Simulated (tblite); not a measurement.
**Run report: C₅H₁₂O₂Si₂, dissociation calculation**

C₅H₁₂O₂Si₂, SMILES CO[SiH2]C#C[SiH](C)OC, computed with GFN2-xTB, U-SCC, GBe solvent (tblite 0.8.0).

The geometry comes from this level: PBE0-D4/def2-TZVP.

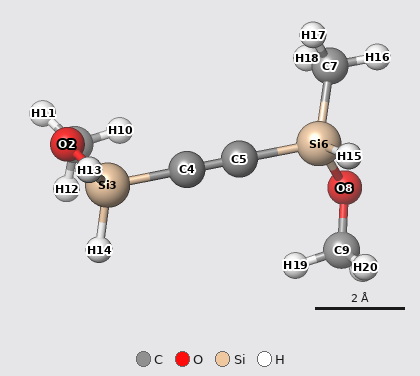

The input geometry (ball-and-stick view, seen on its broad side; atoms are numbered from 1 in the order of the input). Bond lengths as drawn: C–C 1.22 Å, C–H 1.09 to 1.10 Å, C–O 1.41 Å, C–Si 1.83 to 1.85 Å, H–Si 1.48 to 1.49 Å and O–Si 1.64 Å.

### Input (run.py)
```python
# GFN2-xTB bond snapping energies
import json
import numpy as np
from tblite.interface import Calculator
from tblite.interface import symbols_to_numbers

geometry = """
C      0.549100    -1.843100     3.137900
O      1.861300    -1.672300     2.649800
Si     2.235100    -1.716900     1.058000
C      1.269700    -0.472100     0.127900
C      0.608000     0.349900    -0.476300
Si    -0.397900     1.585100    -1.392900
C     -0.804600     3.028900    -0.310200
O     -1.808900     0.898200    -1.866300
C     -1.872800    -0.261100    -2.665000
H     -0.123400    -1.071800     2.747600
H      0.579000    -1.764900     4.225700
H      0.147600    -2.827100     2.869700
H      3.679000    -1.419600     0.955400
H      1.915300    -3.043500     0.467400
H      0.408800     1.978300    -2.580500
H     -1.400000     3.761600    -0.859400
H      0.110300     3.515300     0.035900
H     -1.373700     2.703800     0.563100
H     -1.403100    -1.114900    -2.164600
H     -1.380000    -0.108800    -3.632300
H     -2.923600    -0.494400    -2.844100
"""
lines = [l.split() for l in geometry.strip().splitlines()]
symbols = [l[0] for l in lines]
numbers = np.array(symbols_to_numbers(symbols))
positions = np.array([l[1:4] for l in lines], float) / 0.5291772

def run(atoms, charge, uhf):
    tb = Calculator("GFN2-xTB", numbers[atoms], positions[atoms], charge=charge, uhf=uhf)
    tb.set("verbosity", 0)
    tb.add("spin-polarization", 1.0)
    tb.add("gbe-solvation", 8.93, "still")
    return tb.singlepoint()

sp = run(list(range(len(numbers))), 0, 0)
a, b = [0, 1, 2, 3, 4, 5, 6, 7, 9, 10, 11, 12, 13, 14, 15, 16, 17], [8, 18, 19, 20]  # atoms on either side of the bond
channels = [[0, 1, 0, 1], [1, 0, -1, 0], [-1, 0, 1, 0]]  # charge and unpaired electrons of a, then of b
print(f"whole molecule: E = {sp.get('energy'):.8f} Eh")
print("fragment a:", " ".join(symbols[i] for i in a), "  fragment b:", " ".join(symbols[i] for i in b))
de = []
for qa, na, qb, nb in channels:
    ea, eb = run(a, qa, na).get("energy"), run(b, qb, nb).get("energy")
    de.append(float(ea + eb - sp.get("energy")))
    print(f"a({qa:+d}, {na}) + b({qb:+d}, {nb}): E(a) = {ea:.6f}, E(b) = {eb:.6f} Eh, snapping energy {de[-1] * 2625.4996:.3f} kJ/mol")
out = {k: np.asarray(sp.get(k)).tolist() for k in ("energy", "gradient", "charges", "dipole", "orbital-energies", "orbital-occupations")}
out.update(symbols=symbols, positions=(positions * 0.529177210903).tolist(), snap=de)
json.dump(out, open("results.json", "w"))
```

Machine: 1 thread of Intel Xeon @ 2.50GHz (Skylake/Cascade Lake), 189 GiB of memory available, shared host.

Launched with:
```bash
python run.py
```

### Log
```
whole molecule: E = -28.42794004 Eh
fragment a: C O Si C C Si C O H H H H H H H H H   fragment b: C H H H
a(+0, 1) + b(+0, 1): E(a) = -24.678872, E(b) = -3.565267 Eh, snapping energy 482.569 kJ/mol
a(+1, 0) + b(-1, 0): E(a) = -24.245937, E(b) = -3.828353 Eh, snapping energy 928.509 kJ/mol
a(-1, 0) + b(+1, 0): E(a) = -25.035367, E(b) = -3.106769 Eh, snapping energy 750.377 kJ/mol
```

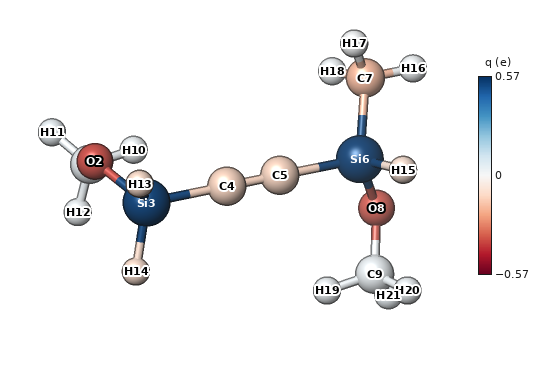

Mulliken charges, as the colour of each atom (ball-and-stick view, seen at a tilt; atoms are numbered from 1 in the order of the input). By element: C −0.19 to +0.04, O −0.38 to −0.36, Si +0.53 to +0.54 and H −0.10 to +0.05 e.

### Results in brief

```json
{"quantity": "outcome", "value": "converged"}
{"quantity": "total energy", "value": "−28.427940 hartree"}
{"quantity": "basis functions", "value": "58"}
{"quantity": "largest force", "value": "1.181 eV/Å"}
{"quantity": "HOMO", "value": "−10.73 eV"}
{"quantity": "LUMO", "value": "−6.14 eV"}
{"quantity": "dipole moment", "value": "1.54 D"}
{"quantity": "wall time", "value": "0.59 s"}
{"quantity": "peak memory", "value": "0.069 GiB"}
```
